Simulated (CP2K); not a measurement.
# Inner-shell spectrum of 2-mercaptothiophene, part 2 of 3

Aim: the absorption lines of gas-phase 2-mercaptothiophene (S L₂,₃ edge), atom by atom, and how they depend on functional, basis and the core-level correction.

CP2K 2026.2; core excitations of 2-mercaptothiophene by linear-response TDDFT with core-valence separation.

So far. Step 2 (Relaxing the start structure): The optimisation converged. Bond lengths (Å): S1–C2 1.759, C2–C3 1.381, C2–S6 1.731, C3–C4 1.424, C4–C5 1.374, C5–S6 1.724, S–H 1.350, C–H 1.085 to 1.088.

### 4. GW2X correction, S L₂,₃ edge

Level of this step: core excitations by linear-response TDDFT with core-valence separation, all-electron GAPW, PBEh(45%), GW2X correction of the core level, spin-orbit coupling (CP2K).

Changed: GW2X switched on. The orbitals of the earlier run with this functional and basis are copied in, so most of the SCF is skipped.

run.inp

```
&GLOBAL
  PROJECT mol
  RUN_TYPE ENERGY
  PRINT_LEVEL LOW
  PREFERRED_DIAG_LIBRARY SCALAPACK
&END GLOBAL
&FORCE_EVAL
  &DFT
    BASIS_SET_FILE_NAME EMSL_BASIS_SETS
    POTENTIAL_FILE_NAME POTENTIAL
    AUTO_BASIS RI_XAS MEDIUM
    CHARGE 0
    &MGRID
      CUTOFF 300
      REL_CUTOFF 50
      NGRIDS 5
    &END MGRID
    &QS
      METHOD GAPW
    &END QS
    &POISSON
      PERIODIC NONE
      PSOLVER WAVELET
    &END POISSON
    &SCF
      SCF_GUESS RESTART
      EPS_SCF 1.0E-07
      MAX_SCF 60
    &END SCF
    &RELATIVISTIC
      METHOD ZORA
      ZORA_TYPE MP
      TRANSFORMATION ATOM
    &END RELATIVISTIC
    &XC
      &XC_FUNCTIONAL
        &HYB_GGA_XC_PBEH
          _BETA 0.45
        &END HYB_GGA_XC_PBEH
      &END XC_FUNCTIONAL
      &HF
        FRACTION 0.45
        &MEMORY
          MAX_MEMORY 4800
        &END MEMORY
      &END HF
    &END XC
    &XAS_TDP
      &DONOR_STATES
        DEFINE_EXCITED BY_INDEX
        ATOM_LIST 1 6
        STATE_TYPES 2p 2p
        N_SEARCH 14
        LOCALIZE
      &END DONOR_STATES
      TAMM_DANCOFF T
      N_EXCITED 16
      EXCITATIONS RCS_SINGLET
      EXCITATIONS RCS_TRIPLET
      SOC
      GRID S 150 200
      &KERNEL
        RI_REGION 3
        &XC_FUNCTIONAL
          &HYB_GGA_XC_PBEH
            _BETA 0.45
          &END HYB_GGA_XC_PBEH
        &END XC_FUNCTIONAL
        &EXACT_EXCHANGE
          FRACTION 0.45
        &END EXACT_EXCHANGE
      &END KERNEL
      &GW2X
      &END GW2X
    &END XAS_TDP
    &LOCALIZE
    &END LOCALIZE
  &END DFT
  &SUBSYS
    &CELL
      ABC 14 14 14
      PERIODIC NONE
    &END CELL
    &TOPOLOGY
      &CENTER_COORDINATES
      &END CENTER_COORDINATES
    &END TOPOLOGY
    &COORD
      S     2.705671   -0.095886   -0.129482
      C     0.954988    0.042393   -0.037434
      C     0.059721   -1.007913   -0.099618
      C    -1.294388   -0.577507    0.001554
      C    -1.418034    0.784423    0.138109
      S     0.126711    1.550945    0.144890
      H     2.968855    1.223243   -0.012043
      H     0.362881   -2.046238   -0.214559
      H    -2.146511   -1.253295   -0.027315
      H    -2.319894    1.379834    0.235899
    &END COORD
    &KIND S
      BASIS_SET aug-cc-pVDZ
      POTENTIAL ALL
    &END KIND
    &KIND C
      BASIS_SET aug-cc-pVDZ
      POTENTIAL ALL
    &END KIND
    &KIND H
      BASIS_SET aug-cc-pVDZ
      POTENTIAL ALL
    &END KIND
  &END SUBSYS
&END FORCE_EVAL
```

Command:

```bash
$ OMP_NUM_THREADS=2 cp2k.psmp -i run.inp -o run.out
```

Numbers of over 12 decimals in the logs are rounded to 6 here.

Output:

```text
 [... SCF ...]
 Total energy:                                              -953.977324
 [...]
  # Start of calculations for donor state of type 2p for atom   1 of kind S
    The following localized MO(s) have been associated with the donor state(s)
    based on the overlap with the components of a minimal STO basis:
                                             Spin   MO index     overlap(sum)
                                                1         12          1.47143
                                                1         13          1.38548
                                                1         14          1.13249
    The next best overlap for spin 1 is 0.00736 for MO with index    8
    Mulliken population analysis retricted to the associated MO(s) yields:
                                                  Spin  MO index     charge
                                                     1        12      1.001
[...]
- GW2X correction for donor MO with spin  1 and MO index   12:
                             iteration                convergence (eV)
                                     1                        8.852082
                                     2                        0.968051
                                     3                        0.005307
      Final GW2X shift for this donor MO (eV):   3.383559
    - GW2X correction for donor MO with spin  1 and MO index   13:
                             iteration                convergence (eV)
                                     1                        8.870750
[...]
Final GW2X shift for this donor MO (eV):   3.418059
    - GW2X correction for donor MO with spin  1 and MO index   14:
                             iteration                convergence (eV)
[...]
Final GW2X shift for this donor MO (eV):   3.451043
    Calculations done:
    First singlet XAS excitation energy (eV):                167.375739
    First triplet XAS excitation energy (eV):                167.134339
    First SOC XAS excitation energy (eV):                    166.793195
    Ionization potentials for XPS (GW2X + SOC):              172.533788
                                                             171.474637
                                                             171.368262
  # Start of calculations for donor state of type 2p for atom   6 of kind S
    The following localized MO(s) have been associated with the donor state(s)
    based on the overlap with the components of a minimal STO basis:
                                             Spin   MO index     overlap(sum)
[...]
The next best overlap for spin 1 is 0.01050 for MO with index    7
    Mulliken population analysis retricted to the associated MO(s) yields:
                                                  Spin  MO index     charge
[...]
1        10      1.002
                                                     1        11      1.000
    - GW2X correction for donor MO with spin  1 and MO index    9:
                             iteration                convergence (eV)
[...]
Final GW2X shift for this donor MO (eV):   2.827364
    - GW2X correction for donor MO with spin  1 and MO index   10:
                             iteration                convergence (eV)
[...]
Final GW2X shift for this donor MO (eV):   2.890204
    - GW2X correction for donor MO with spin  1 and MO index   11:
                             iteration                convergence (eV)
[...]
2                        1.194428
                                     3                        0.008718
      Final GW2X shift for this donor MO (eV):   2.892680
    Calculations done:
    First singlet XAS excitation energy (eV):                167.521217
    First triplet XAS excitation energy (eV):                167.201532
    First SOC XAS excitation energy (eV):                    166.882770
    Ionization potentials for XPS (GW2X + SOC):              172.355601
                                                             171.308446
                                                             171.215175
  !===========================================================================!
  !     End of TDDFPT driven X-rays absorption spectroscopy calculations      !
  !===========================================================================!
 ENERGY| Total FORCE_EVAL ( QS ) energy [hartree]           -951.987510
```

Wall time 38 s (2 threads of Arm Neoverse V2, shared host); peak memory 2.2 GiB; 62 s of CPU time.

The closing ENERGY line (-951.988 Ha) differs from the SCF total energy (-953.977 Ha); it is printed after the GW2X step and isn't used here.

The lowest line over the strength cut lies at 166.98 eV, against 163.56 eV (PBEh(45%), aug-cc-pVDZ).

Core ionisation energies at this level: S1 171.37/171.47/172.53 and S6 171.22/171.31/172.36 eV; the 2p½ level lies 1.11 eV above the 2p3/2 pair.

### 5. Another functional, S L₂,₃ edge

Changed: functional from PBEh(45%) to PBE.

run.inp

```
&GLOBAL
  PROJECT mol
  RUN_TYPE ENERGY
  PRINT_LEVEL LOW
  PREFERRED_DIAG_LIBRARY SCALAPACK
&END GLOBAL
&FORCE_EVAL
  &DFT
    BASIS_SET_FILE_NAME EMSL_BASIS_SETS
    POTENTIAL_FILE_NAME POTENTIAL
    AUTO_BASIS RI_XAS MEDIUM
    CHARGE 0
    &MGRID
      CUTOFF 300
      REL_CUTOFF 50
      NGRIDS 5
    &END MGRID
    &QS
      METHOD GAPW
    &END QS
    &POISSON
      PERIODIC NONE
      PSOLVER WAVELET
    &END POISSON
    &SCF
      SCF_GUESS ATOMIC
      EPS_SCF 1.0E-07
      MAX_SCF 60
    &END SCF
    &RELATIVISTIC
      METHOD ZORA
      ZORA_TYPE MP
      TRANSFORMATION ATOM
    &END RELATIVISTIC
    &XC
      &XC_FUNCTIONAL
        &PBE
        &END PBE
      &END XC_FUNCTIONAL
    &END XC
    &XAS_TDP
      &DONOR_STATES
        DEFINE_EXCITED BY_INDEX
        ATOM_LIST 1 6
        STATE_TYPES 2p 2p
        N_SEARCH 14
        LOCALIZE
      &END DONOR_STATES
      TAMM_DANCOFF T
      N_EXCITED 16
      EXCITATIONS RCS_SINGLET
      EXCITATIONS RCS_TRIPLET
      SOC
      GRID S 150 200
      &KERNEL
        RI_REGION 3
        &XC_FUNCTIONAL
          &PBE
          &END PBE
        &END XC_FUNCTIONAL
      &END KERNEL
    &END XAS_TDP
    &LOCALIZE
    &END LOCALIZE
  &END DFT
  &SUBSYS
    &CELL
      ABC 14 14 14
      PERIODIC NONE
    &END CELL
    &TOPOLOGY
      &CENTER_COORDINATES
      &END CENTER_COORDINATES
    &END TOPOLOGY
    &COORD
      S     2.705671   -0.095886   -0.129482
      C     0.954988    0.042393   -0.037434
      C     0.059721   -1.007913   -0.099618
      C    -1.294388   -0.577507    0.001554
      C    -1.418034    0.784423    0.138109
      S     0.126711    1.550945    0.144890
      H     2.968855    1.223243   -0.012043
      H     0.362881   -2.046238   -0.214559
      H    -2.146511   -1.253295   -0.027315
      H    -2.319894    1.379834    0.235899
    &END COORD
    &KIND S
      BASIS_SET aug-cc-pVDZ
      POTENTIAL ALL
    &END KIND
    &KIND C
      BASIS_SET aug-cc-pVDZ
      POTENTIAL ALL
    &END KIND
    &KIND H
      BASIS_SET aug-cc-pVDZ
      POTENTIAL ALL
    &END KIND
  &END SUBSYS
&END FORCE_EVAL
```

Output:

```text
 [... SCF ...]
 Total energy:                                              -953.834254
 [...]
  # Start of calculations for donor state of type 2p for atom   1 of kind S
    The following localized MO(s) have been associated with the donor state(s)
    based on the overlap with the components of a minimal STO basis:
                                             Spin   MO index     overlap(sum)
                                                1         12          1.46841
[...]
1        11      1.000
    Calculations done:
    First singlet XAS excitation energy (eV):                155.283306
    First triplet XAS excitation energy (eV):                155.076529
    First SOC XAS excitation energy (eV):                    154.753398
  !===========================================================================!
  !     End of TDDFPT driven X-rays absorption spectroscopy calculations      !
  !===========================================================================!
 ENERGY| Total FORCE_EVAL ( QS ) energy [hartree]           -953.834254
```

Elapsed: 71 s, on 2 threads; peak memory 1.5 GiB.

The lowest line over the strength cut lies at 154.60 eV, against 163.56 eV (PBEh(45%), aug-cc-pVDZ).

### 6. Another basis, S L₂,₃ edge

Changed: basis from aug-cc-pVDZ to pc-2.

run.inp

```
&GLOBAL
  PROJECT mol
  RUN_TYPE ENERGY
  PRINT_LEVEL LOW
  PREFERRED_DIAG_LIBRARY SCALAPACK
&END GLOBAL
&FORCE_EVAL
  &DFT
    BASIS_SET_FILE_NAME EMSL_BASIS_SETS
    POTENTIAL_FILE_NAME POTENTIAL
    AUTO_BASIS RI_XAS MEDIUM
    CHARGE 0
    &MGRID
      CUTOFF 300
      REL_CUTOFF 50
      NGRIDS 5
    &END MGRID
    &QS
      METHOD GAPW
    &END QS
    &POISSON
      PERIODIC NONE
      PSOLVER WAVELET
    &END POISSON
    &SCF
      SCF_GUESS ATOMIC
      EPS_SCF 1.0E-07
      MAX_SCF 60
    &END SCF
    &RELATIVISTIC
      METHOD ZORA
      ZORA_TYPE MP
      TRANSFORMATION ATOM
    &END RELATIVISTIC
    &XC
      &XC_FUNCTIONAL
        &HYB_GGA_XC_PBEH
          _BETA 0.45
        &END HYB_GGA_XC_PBEH
      &END XC_FUNCTIONAL
      &HF
        FRACTION 0.45
        &MEMORY
          MAX_MEMORY 4800
        &END MEMORY
      &END HF
    &END XC
    &XAS_TDP
      &DONOR_STATES
        DEFINE_EXCITED BY_INDEX
        ATOM_LIST 1 6
        STATE_TYPES 2p 2p
        N_SEARCH 14
        LOCALIZE
      &END DONOR_STATES
      TAMM_DANCOFF T
      N_EXCITED 16
      EXCITATIONS RCS_SINGLET
      EXCITATIONS RCS_TRIPLET
      SOC
      GRID S 150 200
      &KERNEL
        RI_REGION 3
        &XC_FUNCTIONAL
          &HYB_GGA_XC_PBEH
            _BETA 0.45
          &END HYB_GGA_XC_PBEH
        &END XC_FUNCTIONAL
        &EXACT_EXCHANGE
          FRACTION 0.45
        &END EXACT_EXCHANGE
      &END KERNEL
    &END XAS_TDP
    &LOCALIZE
    &END LOCALIZE
  &END DFT
  &SUBSYS
    &CELL
      ABC 14 14 14
      PERIODIC NONE
    &END CELL
    &TOPOLOGY
      &CENTER_COORDINATES
      &END CENTER_COORDINATES
    &END TOPOLOGY
    &COORD
      S     2.705671   -0.095886   -0.129482
      C     0.954988    0.042393   -0.037434
      C     0.059721   -1.007913   -0.099618
      C    -1.294388   -0.577507    0.001554
      C    -1.418034    0.784423    0.138109
      S     0.126711    1.550945    0.144890
      H     2.968855    1.223243   -0.012043
      H     0.362881   -2.046238   -0.214559
      H    -2.146511   -1.253295   -0.027315
      H    -2.319894    1.379834    0.235899
    &END COORD
    &KIND S
      BASIS_SET pc-2
      POTENTIAL ALL
    &END KIND
    &KIND C
      BASIS_SET pc-2
      POTENTIAL ALL
    &END KIND
    &KIND H
      BASIS_SET pc-2
      POTENTIAL ALL
    &END KIND
  &END SUBSYS
&END FORCE_EVAL
```

Output:

```text
 [... SCF ...]
 Total energy:                                              -954.015632
 [...]
  # Start of calculations for donor state of type 2p for atom   1 of kind S
    The following localized MO(s) have been associated with the donor state(s)
    based on the overlap with the components of a minimal STO basis:
                                             Spin   MO index     overlap(sum)
                                                1         12          1.47243
[...]
1        11      1.000
    Calculations done:
    First singlet XAS excitation energy (eV):                163.817669
    First triplet XAS excitation energy (eV):                163.500859
    First SOC XAS excitation energy (eV):                    163.162178
  !===========================================================================!
  !     End of TDDFPT driven X-rays absorption spectroscopy calculations      !
  !===========================================================================!
 ENERGY| Total FORCE_EVAL ( QS ) energy [hartree]           -954.015632
```

Run time: 4.2 min. Hardware: 2 threads; peak memory 3.1 GiB.

The lowest line over the strength cut lies at 162.80 eV, against 163.56 eV (PBEh(45%), aug-cc-pVDZ).

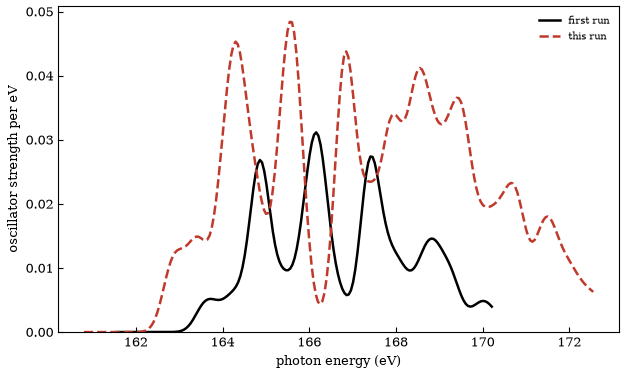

This run beside the first.

(Part 2 of 3 ends here.)

[Banner, clock and machine lines of the logs are left out without a mark of their own.]

[Logs are printed without paths, hosts, clocks, repeated set-up lines and the standing remarks that a program may print on its own settings, such as how far it seeks lower states.]

[Hosts, paths, dates, database ids (printed as entryN), source tags and the programs' standing remarks are cut or masked in the printed files.]
